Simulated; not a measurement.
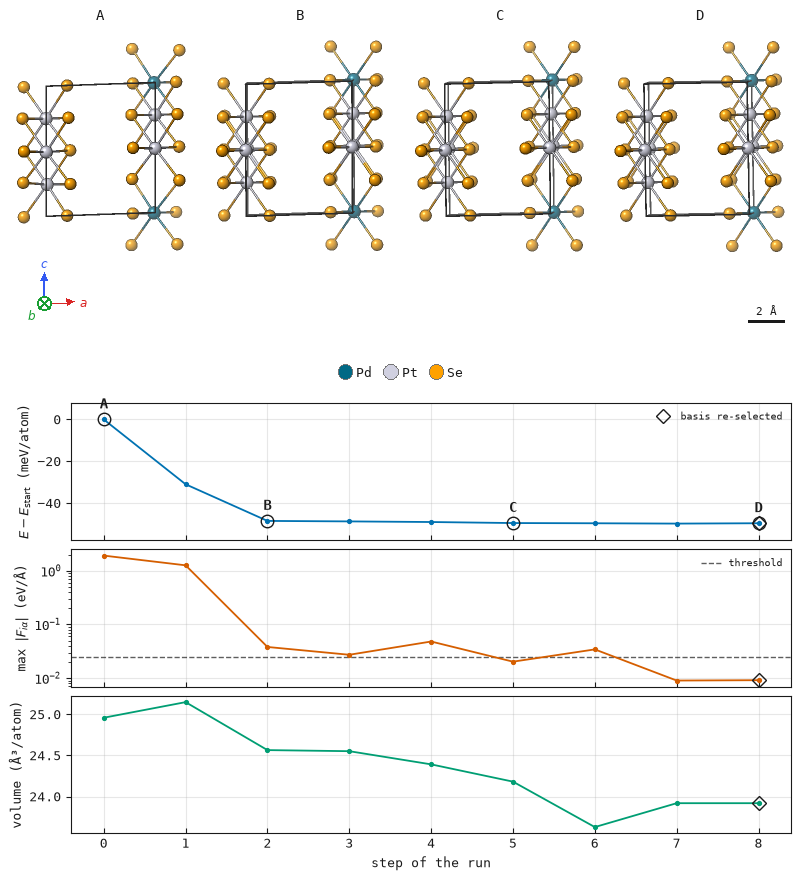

Frames of a relaxation of a crystal of PdPt₃Se₈ (a generated structure, set up in P1) (coarse preliminary run), marked on the history of the run. A ball-and-stick model of the cell of the calculation, seen along the b axis.

Level of theory: DFT PBE, scalar-relativistic, plane waves, PAW. Settings: plane-wave cutoff 420 eV; k-point mesh 2 × 2 × 2; occupations gaussian; smearing width 0.1 eV; no spin polarisation; cell and atoms relaxed; force threshold 0.025 eV/Å; at most 60 steps.

Describe the path.

Answer. The atom that moves furthest relative to the cell is a Se atom (0.20 Å along [2 −1 0]). By element the largest moves are Se 0.20 Å, Pd 0.13 Å, Pt 0.08 Å. Cell: a 6.209 → 5.882 Å (−5.3 %), b 6.515 → 6.505 Å (−0.2 %), c 7.411 → 7.531 Å (+1.6 %), α 91.5° → 90.0°, β 88.1° → 89.9°, γ 89.7° → 85.0°. Volume −4.2 %. Near-neighbour distances that change, for instance: Pt–Se 2.361 → 2.530 Å, Pd–Se 2.389 → 2.535 Å, Pd–Se 2.421 → 2.537 Å, Pt–Se 2.649 → 2.535 Å. Among the angles between lasting bonds that change: Se–Pd–Se 171.9° → 180.0°, Se–Pd–Se 79.4° → 84.1°, Se–Pt–Se 88.9° → 84.2°. Within 0.06 Å the space group is P1 at the start and P2/m at the end; at a tighter tolerance small leftover displacements or strains of the cell lower it. After 7 accepted moves (8 points after the start) the energy has fallen by 49.6 meV per atom. The largest force component goes from 1.9 to 0.0091 eV/Å. The pressure goes from 2.25 to −0.04 GPa. The SCF was repeated once at an unchanged geometry on a basis and grid sized afresh for the cell, which shifted the energy by 0.2 meV per atom at most. From step 0 to 2: a Se atom moves most (0.15 Å), volume −1.6 %, energy −48.5 meV per atom. From step 2 to 5: Se atoms move most (0.06 Å), volume −1.6 %, energy −1.0 meV per atom. From step 5 to 8: Se atoms move most (0.03 Å), volume −1.1 %, energy −0.1 meV per atom.

Limits of the set-up: layers or molecules are held without a dispersion correction, so their spacing is unreliable.

Run time: the PBE cell relaxation behind this (12 atoms in its input) took 96 s (wall time) on 4 threads of Intel Xeon at 2.5 GHz (Skylake/Cascade Lake), with a peak memory of 1.1 GiB. The command was `dft run input.yaml --threads 4 --pin off --max-ram 8192MiB --backend cpu --events-out ev --progress --plain --runs-dir out`. The host was shared, and the program was a development build.
